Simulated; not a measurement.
# How many bands does the GW gap of AlN (P6_3mc) need?

How do accuracy and time trade against each other in G0W0 on AlN (P6_3mc)?

Program: an electronic-structure code. Level of theory: G0W0 on PBE, plane waves, PAW. Results are calculated unless marked as measured.

The database entry behind the starting cell differs from later determinations by our own check (inner coordinate u about 0.002 short), so it need not match the best structure at ambient conditions.

## 1. The starting structure

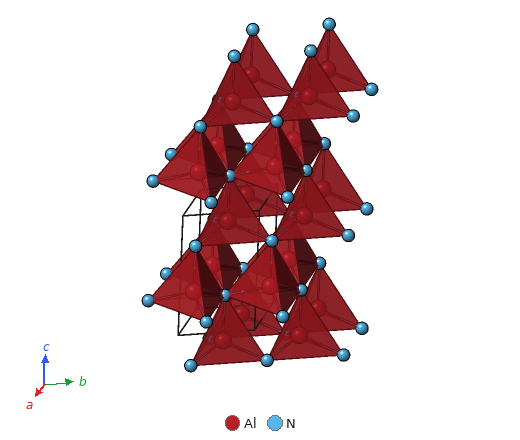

The cell as given, slightly off an axis (aluminium red, nitrogen blue). 2×2×2 cells are drawn. Some periodic images of atoms are drawn too.

The cell and positions come from the Crystallography Open Database and are kept as given unless a step says otherwise. The default PAW set here is soft_2. Its files were made with PBE.

## 2. 44 empty bands, screening to 60 eV

G0W0 replaces the xc potential by the self-energy, built once from these orbitals. Only a window of levels is corrected, while the sums run over the empty bands that the input names.

The input, input.yaml:

```yaml
crystal:
  lattice:
    - [3.113, 0.0, 0.0]
    - [-1.5565, 2.695937082, 0.0]
    - [0.0, 0.0, 4.981]
  atoms:
    - { symbol: Al, position: [0.3333333333, 0.6666666667, 0.0] }
    - { symbol: Al, position: [0.6666666667, 0.3333333333, 0.5] }
    - { symbol: "N", position: [0.3333333333, 0.6666666667, 0.38] }
    - { symbol: "N", position: [0.6666666667, 0.3333333333, 0.88] }
kpoints:
  mp_grid: { grid: [6, 6, 4] }
hamiltonian:
  xc: pbe
scf:
  occupations: { method: fixed }
gw:
  n_empty_bands: 44
  ecut_chi: 60
  qp_bands: [v2, c2]
  qp_kpoints: band_edges
  screening: { model: contour_deformation }
```

The run is started by

```
dft run input.yaml --threads 2 --pin off --max-ram 92160MiB --backend cuda --events-out ev --progress --plain --runs-dir out --devices 1 --max-vram 13GiB  # rebuilt from the run's record
```

Numbers of over 12 decimals in the logs are rounded to 6 here.

What it wrote:

```text
GPUs: using 1 of 1 available (devices: 1).
Engine: dft, x86_64-unknown-linux-gnu
Pseudopotentials: kind: paw
Pseudopotential: Al, paw, valence charge 3, recommended cutoff 420 eV (normal), Al.paw
Pseudopotential: N, paw, valence charge 5, recommended cutoff 420 eV (normal), N.paw
Functional definition: PBE
  parameter kappa = 0.804
  parameter beta = 0.066725
  exchange = pbe_x(kappa = kappa, mu = beta*pi^2/3)
  correlation = pbe_c(beta = beta)
device memory: the entry about to start is reckoned to put 0.5 GiB on a device that reports 63.9 GiB free (of which the cap on the GPU budget leaves the run 13.0 GiB)
GPU FFT provider: cuFFT
GPU libraries: cuBLAS 13.8.2, cuFFT 12.4.0, cuSOLVER 12.3.4
Crystal: 4 atoms, lattice volume = 41.803 Å³
Basis set: ecut = 420 eV, 809 PW (Γ)
Bands: 12, of which v1, the nominal top of the filled ones, is band 8 counted from 1 (7 counted from 0)
Symmetry: 12 space group operations
Space group: P63mc (ITA 186), of the structure as read, at distance tolerance 3.5e-5 Å
k-points: 21 of 144 (time reversal used)
Non-local potential: Al, projectors of the file, l = 0: 2, l = 1: 2, l = 2: 1
Non-local potential: N, projectors of the file, l = 0: 2, l = 1: 2, l = 2: 1
PAW form: soft (Blöchl's): semilocal exchange-correlation on the pseudo side does not see the compensation charge
PAW one-centre angular grid: Al, 110 points (default); XC on 64 Gauss nodes
PAW one-centre angular grid: N, 110 points (default); XC on 64 Gauss nodes
Initial density: superposition of atomic densities (neutral atoms: chi_scale 0, normalization atom), corrected by the library's trained network
Initial wavefunctions: pseudopotential atomic-orbital guess
GPU buffer pool allocated for 20736 grid points (all kernels)
GPU transforms: local potential and band sums: pruned to the plane-wave sphere, on 24×24×36
Functional: x = pbe(κ = 0.804, μ = 0.219515), c = pbe(β = 0.066725)
SCF iter   1: F=—  HF=-1848.496222 eV  |F-HF|=—  |Δ(HF+E_count)|=         —  Δρ=8.06e-4  dr2=1.23e-4  ethr=1.77e-3  ⟨swp⟩=4.5  Hψ=1407  notcnv=0  defer=34
preconditioner: auto → none  [insulator: Δε(μ)=4.209 eV  Ē_g=13.121 eV  n_scr=2 (ndim 8)  ℏωp=23.0 eV  f_vac=0.000  ε∞_Penn≈4.1]
SCF iter   2: F=—  HF=-1848.496563 eV  |F-HF|=—  |Δ(HF+E_count)|=   3.41e-4  Δρ=4.18e-4  dr2=2.10e-5  ethr=7.66e-7  ⟨swp⟩=2.1  Hψ=624  notcnv=0  defer=42
SCF iter   3: F=—  HF=-1848.496630 eV  |F-HF|=—  |Δ(HF+E_count)|=   6.67e-5  Δρ=1.78e-4  dr2=5.27e-6  ethr=1.31e-7  ⟨swp⟩=2.0  Hψ=378  notcnv=0  defer=17
iter 4 did not close the SCF: its close was put off for the readings that it lacked (scf_convergence_deferred on its scf_iter line)
SCF iter   4: F=-1848.496645 eV  HF=-1848.496645 eV  |F-HF|=3.37e-8  |Δ(HF+E_count)|=   1.52e-5  Δρ=1.56e-5  dr2=4.88e-8  ethr=3.30e-8  ⟨swp⟩=2.0  Hψ=419  notcnv=0  defer=42
iter 5 did not close the SCF: its close was put off for the readings that it lacked (scf_convergence_deferred on its scf_iter line)
SCF iter   5: F=-1848.496645 eV  HF=-1848.496645 eV  |F-HF|=4.88e-9  |Δ(HF+E_count)|=   4.22e-8  Δρ=4.35e-6  dr2=3.32e-9  ethr=3.05e-10  ⟨swp⟩=2.8  Hψ=447  notcnv=0  defer=42
SCF iter   6: F=-1848.496645 eV  HF=-1848.496645 eV  |F-HF|=2.09e-11  |Δ(HF+E_count)|=   5.49e-9  Δρ=2.51e-7  dr2=1.37e-11  ethr=2.08e-11  ⟨swp⟩=3.9  Hψ=1354  notcnv=0
SCF 1 converged in 6 iterations: F = -1848.496645 eV  dr2 = 1.37e-11
  greatest PAW one-centre occupation: 0.788 electrons in one spin orbital (limit 2), on the N atom at site 3 (counted from 0), in its partial waves of l = 0
device memory: the entry about to start is reckoned to put 0.5 GiB on a device that reports 63.7 GiB free (of which the cap on the GPU budget leaves the run 13.0 GiB)
NSCF: frozen V_eff on 21 k-points, pencils in batches of 32, up to order 48
the band table was solved once the SCF had ended and its energy, with any forces and stress, was formed, with the checks that follow a solve (1535 applications of the Hamiltonian). They found nothing against the state; the energy, forces and stress were not computed again (output.eigenvalues in the input reference)
device memory: the entry about to start is reckoned to put 1.0 GiB on a device that reports 63.6 GiB free (of which the cap on the GPU budget leaves the run 13.0 GiB)
NSCF: frozen V_eff on 21 k-points, pencils in batches of 32, up to order 228
G₀W₀ screening: q 1/21
[... further progress lines ...]
SCF converged after 6 iterations
Free energy (F): -1848.496645 eV
Harris-Foulkes:  -1848.496645 eV  (|F-HF|=2.09e-11)
Internal energy: -1848.496645 eV  (E = F + TS)
E sigma→0 (E₀):  -1848.496645 eV
Fermi energy:    7.120255 eV
--- Per-component energies (eV) ---
  E_band       = 30.386739
  E_kinetic    = 318.964257
  E_local      = -448.284511  (includes V_loc(G=0)·N_el)
  E_nonlocal   = 110.839674
  E_hartree    = 155.696542
  E_xc         = -203.726760
  E_vxc        = -215.996782  (∫ρ·V_xc dr)
  E_paw        = -1190.322772  (= ΣΔE_a)
  E_vpaw       = -46.529234  (= ΣTr[D̂ρ^β])
  E_aug_tail   = 0.000194  (compensation charges beyond the density's cutoff)
  E_ewald      = -591.663270
  E_smearing   = -0.000000  (= −TS)
  E_closure    = 0.000000  (closes the sum)
  Σ components = -1848.496645   (vs F -1848.496645, Δ=0.00e0)
--- Band table (eV; the first three rows and the last of 21) ---
  k-point 0: bands = [... 4 lower, 6.2913, 6.9408, 6.9408, 7.1203, 11.3329, 13.7887, 17.7307, 18.2934]
  k-point 1: bands = [... 4 lower, 6.3817, 6.3817, 6.8408, 6.8408, 12.2882, 13.9058, 17.4023, 18.2604]
  k-point 2: bands = [... 4 lower, 6.6064, 6.6064, 6.6064, 6.6064, 13.5862, 13.5862, 17.4715, 17.4715]
  k-point 20: bands = [... 4 lower, 3.3013, 3.3013, 6.3424, 6.3424, 14.5526, 14.5526, 14.9886, 14.9886]
--- G₀W₀: contour deformation, 5 samples at zero and on the imaginary axis and 2 off it, 144 q-points, 44 empty bands' worth ---
  eigenvalues of the whole cell's RPA ε∞ on this k-mesh (on a slab, of 1 + 4πα/V) = 4.3203, 4.3203, 4.4749; static W/v taken at q = 0 is 0.229124
  gw.qp_kpoints: band_edges: 15 of 21 stored k-points solved, in 1 pass; an edge of the gap read off the rows below is read off those points alone
    valence top: of the k-points left out ik 13 came nearest to being solved in a further pass, in band 8 (counted from 1, as in the quasiparticle table): it holds the edge there only if its correction is more favourable than any solved in that band by at least 0.534 eV; those differ by 0.410 eV
    conduction bottom: of the k-points left out ik 16 came nearest to being solved in a further pass, in band 9 (counted from 1, as in the quasiparticle table): it holds the edge there only if its correction is more favourable than any solved in that band by at least 1.323 eV; those differ by 0.551 eV
    ik  band        ε_KS         Σx   Σc(E_QP)       V_xc       Z   E_QP_lin       E_QP  E_QP is
     0     7      6.9408   -21.7199     3.7030   -17.6741  0.7894     6.5969     6.5979  root
     0     8      7.1203   -21.7804     3.6631   -17.8147  0.7896     6.8168     6.8176  root
     0     9     11.3329    -9.7927    -3.6905   -14.4516  0.8236    12.3077    12.3012  root
     0    10     13.7887    -7.9298    -4.1641   -13.1978  0.8266    14.9024    14.8926  root
     1     7      6.8408   -21.7229     3.7285   -17.6303  0.7889     6.4755     6.4767  root
     1     8      6.8408   -21.7229     3.7285   -17.6303  0.7889     6.4755     6.4767  root
     1     9     12.2882   -10.1336    -3.6903   -14.9349  0.8172    13.4084    13.3991  root
     1    10     13.9058    -8.2242    -4.1783   -13.5428  0.8230    15.0569    15.0460  root
     2     7      6.6064   -21.7192     3.7807   -17.5271  0.7876     6.1933     6.1949  root
     2     8      6.6064   -21.7192     3.7807   -17.5271  0.7876     6.1933     6.1949  root
     2     9     13.5862    -9.3620    -4.0488   -14.6289  0.8140    14.8173    14.8043  root
     2    10     13.5862    -9.3620    -4.0488   -14.6289  0.8140    14.8173    14.8043  root
     3     7      6.8621   -21.7950     3.7283   -17.7082  0.7889     6.5024     6.5036  root
     3     8      6.9497   -21.7534     3.6976   -17.7179  0.7887     6.6108     6.6118  root
     3     9     12.6160   -10.1082    -3.7345   -14.9997  0.8153    13.7834    13.7730  root
     3    10     14.8485    -7.8847    -4.2810   -13.3760  0.8201    16.0720    16.0588  root
     4     7      6.5937   -21.5314     3.7398   -17.3754  0.7875     6.1759     6.1775  root
     4     8      6.7039   -21.7231     3.7520   -17.5788  0.7882     6.3101     6.3115  root
     4     9     13.0506    -9.6056    -3.8474   -14.6261  0.8140    14.2351    14.2237  root
     4    10     14.8757    -8.2323    -4.3126   -13.7948  0.8131    16.1409    16.1256  root
     6     7      6.2571   -21.2756     3.7468   -17.0532  0.7859     5.7793     5.7815  root
     6     8      6.6040   -21.7682     3.7752   -17.5811  0.7876     6.1905     6.1920  root
     6     9     13.3766    -7.1766    -4.0275   -12.2039  0.8225    14.3847    14.3764  root
     6    10     13.8361    -6.1822    -4.1220   -11.2594  0.8211    14.7994    14.7914  root
[...]
18     7      4.7538   -20.7521     4.0153   -16.0247  0.7754     4.0354     4.0417  root
    18     8      4.7538   -20.7521     4.0153   -16.0247  0.7754     4.0354     4.0417  root
    18     9     12.1886    -4.8746    -3.9430    -9.4852  0.8337    12.8595    12.8561  root
    18    10     15.4863    -7.6781    -4.4089   -13.4191  0.7975    16.8399    16.8184  root
    20     7      6.3424   -21.7357     3.8079   -17.4711  0.7858     5.8836     5.8857  root
    20     8      6.3424   -21.7357     3.8079   -17.4711  0.7858     5.8836     5.8857  root
    20     9     14.5526    -6.8562    -4.2340   -12.2093  0.8083    15.6848    15.6717  root
    20    10     14.5526    -6.8562    -4.2340   -12.2093  0.8083    15.6848    15.6717  root
```

Run time: 12 s. Hardware: 1 × NVIDIA H100 80GB HBM3 (shared by 6 runs) with 2 threads of AMD EPYC 7R13 (Zen 3), shared host; peak memory 1 GiB.

Numbers from this step:

```
bands summed                                 : 52
RPA ε∞ on this mesh (eigenvalues)            : 4.320, 4.320, 4.475
plane waves in the screening matrix          : 37
q-points in the mesh                         : 144
G0W0 gap on the mesh                         : 5.484 eV
k of the valence top                         : 0, 0, 0
k of the conduction bottom                   : 0, 0, 0
starting gap on the mesh                     : 4.213 eV
Z at the valence top                         : 0.7896
Z at the conduction bottom                   : 0.8236
least direct G0W0 gap on the computed points : 5.484 eV
```

The gap on the mesh goes from 4.21 eV to 5.48 eV, a correction of +1.27 eV. Between the two edge states, bare exchange in place of the xc potential would open the gap by 8.62 eV, and correlation takes back 7.35 eV.

## 3. 124 empty bands, screening to 120 eV

Bands and screening cutoff are moved together, since each hides the error of the other.

Changes to input.yaml since step 2:

```diff
@@ -17,4 +17,4 @@
 gw:
-  n_empty_bands: 44
-  ecut_chi: 60
+  n_empty_bands: 124
+  ecut_chi: 120
   qp_bands: [v2, c2]
```

What it wrote:

```text
GPUs: using 1 of 1 available (devices: 1).
[...]
GPU FFT provider: cuFFT
GPU libraries: cuBLAS 13.8.2, cuFFT 12.4.0, cuSOLVER 12.3.4
Crystal: 4 atoms, lattice volume = 41.803 Å³
Basis set: ecut = 420 eV, 809 PW (Γ)
Bands: 12, of which v1, the nominal top of the filled ones, is band 8 counted from 1 (7 counted from 0)
Symmetry: 12 space group operations
[...]
k-points: 21 of 144 (time reversal used)
[...]
GPU buffer pool allocated for 20736 grid points (all kernels)
[...]
SCF iter   1: F=—  HF=-1848.496222 eV  |F-HF|=—  |Δ(HF+E_count)|=         —  Δρ=8.06e-4  dr2=1.23e-4  ethr=1.77e-3  ⟨swp⟩=4.5  Hψ=1407  notcnv=0  defer=34
[...]
SCF iter   6: F=-1848.496645 eV  HF=-1848.496645 eV  |F-HF|=2.09e-11  |Δ(HF+E_count)|=   5.49e-9  Δρ=2.51e-7  dr2=1.37e-11  ethr=2.08e-11  ⟨swp⟩=3.9  Hψ=1354  notcnv=0
SCF 1 converged in 6 iterations: F = -1848.496645 eV  dr2 = 1.37e-11
[...]
NSCF: frozen V_eff on 21 k-points, pencils in batches of 32, up to order 48
[...]
NSCF: frozen V_eff on 21 k-points
G₀W₀ screening: q 1/21
[... further progress lines ...]
SCF converged after 6 iterations
Free energy (F): -1848.496645 eV
[...]
Internal energy: -1848.496645 eV  (E = F + TS)
E sigma→0 (E₀):  -1848.496645 eV
Fermi energy:    7.120255 eV
[...]
--- Band table (eV; the first three rows and the last of 21) ---
  k-point 0: bands = [... 4 lower, 6.2913, 6.9408, 6.9408, 7.1203, 11.3329, 13.7887, 17.7307, 18.2934]
  k-point 1: bands = [... 4 lower, 6.3817, 6.3817, 6.8408, 6.8408, 12.2882, 13.9058, 17.4023, 18.2604]
  k-point 2: bands = [... 4 lower, 6.6064, 6.6064, 6.6064, 6.6064, 13.5862, 13.5862, 17.4715, 17.4715]
  k-point 20: bands = [... 4 lower, 3.3013, 3.3013, 6.3424, 6.3424, 14.5526, 14.5526, 14.9886, 14.9886]
[...]
bands read: the sum over 132 bands ends inside a degenerate multiplet in 1 slot, whose members it reads at an even weight; the widest, k=19: bands 132 to 133 (counted from 1) at 1/2 each
[...]
0     7      6.9408   -21.7199     3.2176   -17.6741  0.7829     6.1062     6.1125  root
     0     8      7.1203   -21.7804     3.1691   -17.8147  0.7830     6.3179     6.3236  root
     0     9     11.3329    -9.7927    -3.8603   -14.4516  0.8175    12.1356    12.1314  root
     0    10     13.7887    -7.9298    -4.3913   -13.1978  0.8235    14.6714    14.6655  root
     1     7      6.8408   -21.7229     3.2497   -17.6303  0.7824     5.9913     5.9979  root
     1     8      6.8408   -21.7229     3.2497   -17.6303  0.7824     5.9913     5.9979  root
     1     9     12.2882   -10.1336    -3.9338   -14.9349  0.8112    13.1610    13.1557  root
     1    10     13.9058    -8.2242    -4.4171   -13.5428  0.8193    14.8137    14.8072  root
[...]
20     7      6.3424   -21.7357     3.3633   -17.4711  0.7799     5.4329     5.4410  root
    20     8      6.3424   -21.7357     3.3633   -17.4711  0.7799     5.4329     5.4410  root
    20     9     14.5526    -6.8562    -4.5533   -12.2093  0.8056    15.3587    15.3524  root
    20    10     14.5526    -6.8562    -4.5533   -12.2093  0.8056    15.3587    15.3524  root
```

Run time: 13 s. Hardware: 1 × NVIDIA H100 80GB HBM3 (shared by 6 runs) with 2 threads; peak memory 1.1 GiB; 17 s of CPU time.

Numbers from this step:

```yaml
bands_summed: 132
rpa_eps_infinity_on_this_mesh_eigenvalues: 4.225, 4.225, 4.374
plane_waves_in_the_screening_matrix: 135
q_points_in_the_mesh: 144
g0w0_gap_on_the_mesh: 5.808 eV
k_of_the_valence_top: 0, 0, 0
k_of_the_conduction_bottom: 0, 0, 0
starting_gap_on_the_mesh: 4.213 eV
z_at_the_valence_top: 0.7830
z_at_the_conduction_bottom: 0.8175
least_direct_g0w0_gap_on_the_computed_points: 5.808 eV
```

Against the run with 6×6×4 mesh, 44 empty bands, screening to 60 eV, the gap moves by +0.32 eV.

## 4. 268 empty bands, screening to 200 eV

Changes to input.yaml since step 3:

```diff
@@ -17,4 +17,4 @@
 gw:
-  n_empty_bands: 124
-  ecut_chi: 120
+  n_empty_bands: 268
+  ecut_chi: 200.0
   qp_bands: [v2, c2]
```

What it wrote:

```text
GPUs: using 1 of 1 available (devices: 1).
[...]
GPU FFT provider: cuFFT
GPU libraries: cuBLAS 13.8.2, cuFFT 12.4.0, cuSOLVER 12.3.4
Crystal: 4 atoms, lattice volume = 41.803 Å³
Basis set: ecut = 420 eV, 809 PW (Γ)
Bands: 12, of which v1, the nominal top of the filled ones, is band 8 counted from 1 (7 counted from 0)
Symmetry: 12 space group operations
[...]
k-points: 21 of 144 (time reversal used)
[...]
1    10     13.9058    -8.2242    -4.5490   -13.5428  0.8182    14.6800    14.6754  root
[...]
20     7      6.3424   -21.7357     3.1122   -17.4711  0.7773     5.1764     5.1900  root
    20     8      6.3424   -21.7357     3.1122   -17.4711  0.7773     5.1764     5.1900  root
    20     9     14.5526    -6.8562    -4.6964   -12.2093  0.8046    15.2135    15.2093  root
    20    10     14.5526    -6.8562    -4.6964   -12.2093  0.8046    15.2135    15.2093  root
[key lines of the parts left out:]
SCF converged after 6 iterations
Free energy (F): -1848.496645 eV
Fermi energy:    7.120255 eV
```

Elapsed: 12 s, on 1 × NVIDIA H100 80GB HBM3 (shared by 6 runs) with 2 threads; peak memory 1.3 GiB.

This step gave:

```yaml
bands_summed: 276
rpa_eps_infinity_on_this_mesh_eigenvalues: 4.212, 4.212, 4.363
plane_waves_in_the_screening_matrix: 287
g0w0_gap_on_the_mesh: 5.914 eV
k_of_the_valence_top: 0, 0, 0
k_of_the_conduction_bottom: 0, 0, 0
starting_gap_on_the_mesh: 4.213 eV
least_direct_g0w0_gap_on_the_computed_points: 5.914 eV
```

Against the run with 6×6×4 mesh, 124 empty bands, screening to 120 eV, the gap moves by +0.11 eV.

## 5. Changing the k mesh: 6×6×2 mesh, 124 empty bands, screening to 120 eV

A second mesh at equal bands and cutoff isolates the sampling error. Bands and cutoff differ from the step before, so it is read against an earlier run that matches them.

Changes to input.yaml since step 4:

```diff
@@ -11,3 +11,3 @@
 kpoints:
-  mp_grid: { grid: [6, 6, 4] }
+  mp_grid: { grid: [6, 6, 2] }
 hamiltonian:
@@ -17,4 +17,4 @@
 gw:
-  n_empty_bands: 268
-  ecut_chi: 200.0
+  n_empty_bands: 124
+  ecut_chi: 120
   qp_bands: [v2, c2]
```

What it wrote:

```text
GPUs: using 1 of 1 available (devices: 1).
[...]
GPU FFT provider: cuFFT
GPU libraries: cuBLAS 13.8.2, cuFFT 12.4.0, cuSOLVER 12.3.4
Crystal: 4 atoms, lattice volume = 41.803 Å³
Basis set: ecut = 420 eV, 809 PW (Γ)
Bands: 12, of which v1, the nominal top of the filled ones, is band 8 counted from 1 (7 counted from 0)
Symmetry: 12 space group operations
[...]
k-points: 14 of 72
[...]
1    10     13.5861    -9.3776    -4.3104   -14.6289  0.8089    14.5344    14.5270  root
[...]
13     7      6.3421   -21.7925     3.4142   -17.4711  0.7787     5.4265     5.4349  root
    13     8      6.3421   -21.7925     3.4142   -17.4711  0.7787     5.4265     5.4349  root
    13     9     14.5526    -6.8487    -4.5625   -12.2095  0.8052    15.3573    15.3509  root
    13    10     14.5526    -6.8487    -4.5625   -12.2095  0.8052    15.3573    15.3509  root
[key lines of the parts left out:]
SCF converged after 6 iterations
Free energy (F): -1848.496489 eV
Fermi energy:    7.119915 eV
```

Elapsed: 8.1 s, on 1 × NVIDIA H100 80GB HBM3 (shared by 6 runs) with 2 threads; peak memory 1.1 GiB.

Numbers from this step:

```
bands summed                                 : 132
RPA ε∞ on this mesh (eigenvalues)            : 4.236, 4.236, 4.393
plane waves in the screening matrix          : 135
G0W0 gap on the mesh                         : 5.824 eV
k of the valence top                         : 0, 0, 0
k of the conduction bottom                   : 0, 0, 0
starting gap on the mesh                     : 4.213 eV
least direct G0W0 gap on the computed points : 5.824 eV
```

Against the run with 6×6×4 mesh, 124 empty bands, screening to 120 eV, the gap moves by +0.016 eV.

(Part 1 of 2 ends here.)

[Paths, hosts, dates, memory and timing lines, banners, echoed tables and standing remarks are left out of the program output.]

[Logs are printed without paths, hosts, clocks, repeated set-up lines and the standing remarks that a program may print on its own settings, such as how far it seeks lower states.]

[Runs of the session that timed out or met a known fault of the program may be left out.]

[Cells called generated may have been cut or substituted from an entry of the Crystallography Open Database or the Materials Project.]

[Hosts, paths, dates, database ids (printed as entryN), source tags and the programs' standing remarks are cut or masked in the printed files.]
